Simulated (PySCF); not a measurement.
## Electronic structure of C3H11NSi (SiH3(NHiPr)) in real space

```xyz
16

Si   -0.2198    1.9336    0.7580
H     1.0609    1.7938    1.5332
H     0.1037    2.7655   -0.4419
H    -1.2028    2.6630    1.6144
N    -0.9977    0.4438    0.3298
C    -0.4036   -0.6873   -0.3668
C     0.2580   -1.6742    0.5930
C     0.5743   -0.2042   -1.4273
H    -1.7702    0.1759    0.9298
H    -1.2180   -1.2212   -0.8923
H     1.0990   -1.1952    1.1205
H     0.6438   -2.5587    0.0614
H    -0.4590   -2.0236    1.3524
H     1.4291    0.3240   -0.9702
H     0.9829   -1.0527   -1.9951
H     0.0850    0.4837   -2.1323
```

Geometry: PBE0-D3(BJ)/def2-SVP.

Theory: wB97X-D/def2-SVPD, SCF density, gas phase in PySCF.

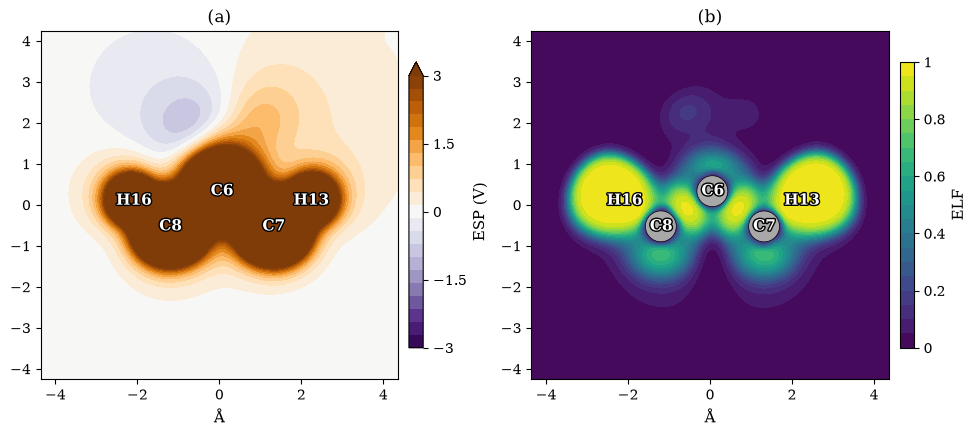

Figure 1. (a) molecular electrostatic potential; (b) electron localisation function on the plane of atoms C6, C8 and H16. Grey discs cover the atomic cores in the ELF map.

Q: What do the fields say about this system?

A:
- The plane passes through C and H nuclei.
- C–C (1.52 Å): the ELF peaks at about 0.95 between the atoms: localised, covalent bonding.
- C–H (1.10 Å): the ELF climbs to about 1 towards the hydrogen, as it does in any bond to H (a covalent bond by its length).
- In this plane, outside the dense part of the molecule, the potential is most negative (−0.9 V) near N5, which lies off the plane.

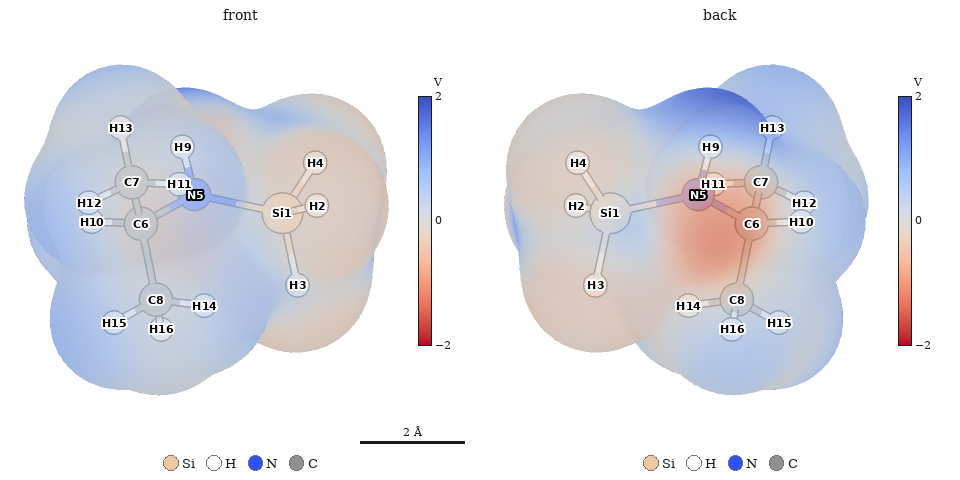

Figure 2. The molecular electrostatic potential painted on the density surface at 0.002 e/bohr³, seen from the front and from behind; red is negative and blue positive.

Q: Which sites attract a positive test charge, and which a negative one?

A: A positive charge is drawn to the negative regions and a negative charge to the positive ones. The most negative region (about −1.1 V) lies over N5, the most positive (about +1.6 V) over H9. N5 is a likely acceptor of a hydrogen bond.

The TDDFT wB97X-D/def2-SVPD run behind this (16 atoms in its input) took 33 s on one thread of Arm Neoverse V1, with a peak memory of 0.89 GiB. The host was shared with other jobs, which can slow a run.
